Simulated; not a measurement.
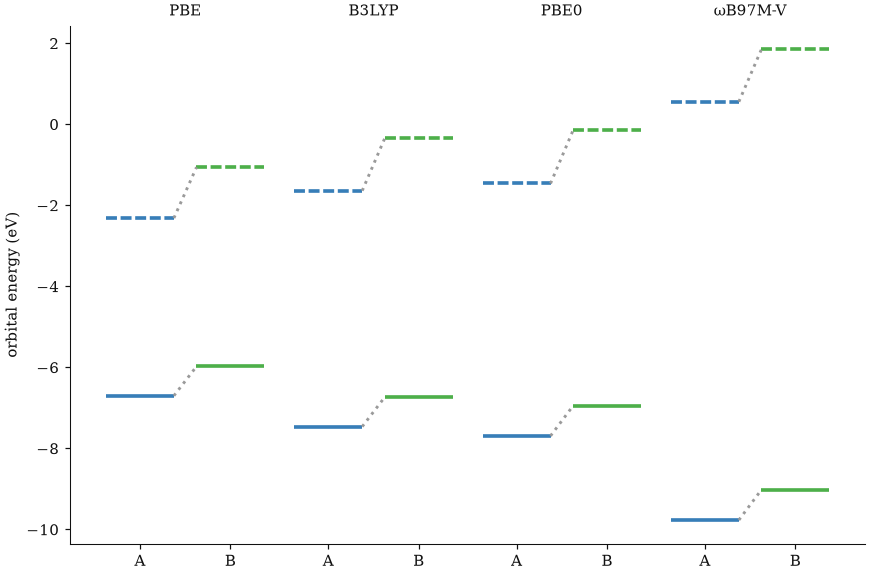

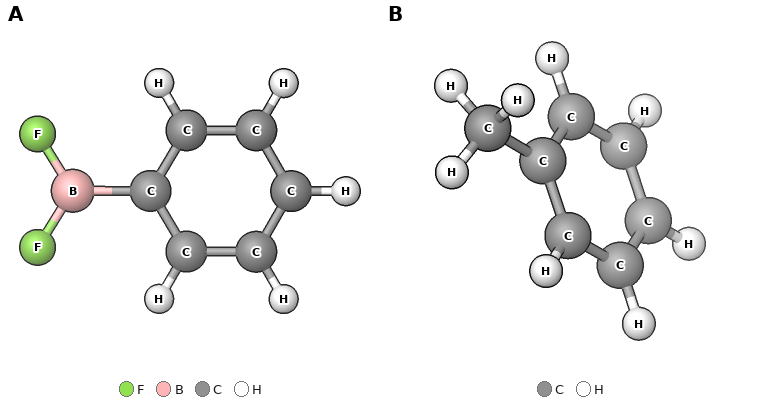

One change: A, C₆H₅BF₂ (SMILES FB(F)c1ccccc1), becomes B, C₇H₈ (SMILES Cc1ccccc1). BF₂ (bound through B) on C is replaced by CH₃. HOMO (solid) and LUMO (dashed) computed in def2-TZVPP at PBE0-D4/def2-TZVP geometries, both minima by their frequencies, gas phase. Empty levels above zero depend strongly on the basis.

Q: What does the change do to HOMO and LUMO?

A: PBE: the HOMO rises by 0.72 eV, the LUMO rises by 1.25 eV, and the separation goes from 4.39 to 4.92 eV. B3LYP: the HOMO rises by 0.73 eV, the LUMO rises by 1.30 eV, and the separation goes from 5.82 to 6.39 eV. PBE0: the HOMO rises by 0.74 eV, the LUMO rises by 1.32 eV, and the separation goes from 6.23 to 6.80 eV. ωB97M-V: the HOMO rises by 0.75 eV, the LUMO rises by 1.29 eV, and the separation goes from 10.32 to 10.87 eV.

Q: Do the functionals agree on the effect?

A: They agree on the direction for both levels; the HOMO shift lies between 0.72 and 0.75 eV and the LUMO shift between 1.25 and 1.32 eV, while the separations themselves differ by up to 6.0 eV between functionals.

Caveats: one conformer of each flexible molecule.
